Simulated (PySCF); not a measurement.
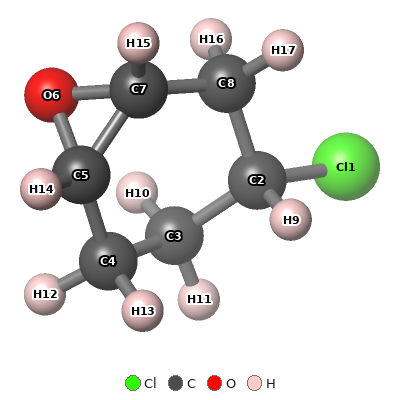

Structure of C₆H₉ClO, SMILES Cl[C@@H]1CC[C@@H]2O[C@@H]2C1.

GIAO shifts, PBE0/pcSseg-1 with PySCF 2.14.0, at a GFN2-xTB geometry (no frequency check), against TMS for ¹³C and TMS for ¹H computed at the same level. Gas phase, fully decoupled, line heights follow the number of nuclei, widths are arbitrary (no quadrupolar broadening); values of one conformer, averaged over methyl-type rotors and exact or near symmetry.

**Which ¹³C signals does it give?**

6 signals.


```
δ (ppm)  nuclei  atoms
   61.1       1     C2
   49.3       1     C5
   49.0       1     C7
   40.4       1     C8
   32.9       1     C3
   30.1       1     C4
```

The order of signals that lie close, as those under 2 ppm apart, is within the error of the method.

**How many ¹H lines appear, and where?**

9 signals.


```tsv
δ (ppm)	nuclei	atoms
3.48	1	H9
2.76	1	H15
2.74	1	H14
2.31	1	H17
2.23	1	H12
2.06	1	H16
1.80	1	H10
1.64	1	H13
1.62	1	H11
```

The order of signals that lie close, as those under 0.08 ppm apart, is within the error of the method.

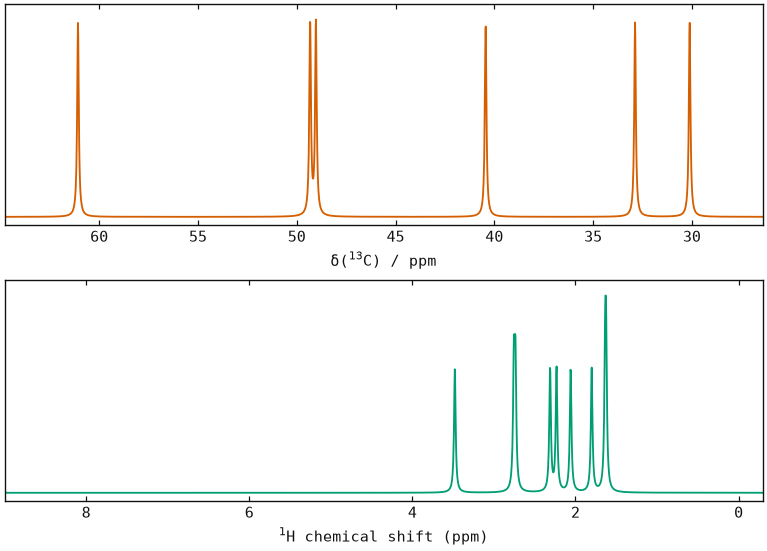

Known limits of this run: the tight-binding geometry is rougher than a DFT one and adds to the error.

The PBE0/pcSseg-1 NMR shielding run behind this (17 atoms in its input) took 47 s of wall time on one thread of Arm Neoverse N1, with a peak memory of 1 GiB. The host was shared with other jobs.
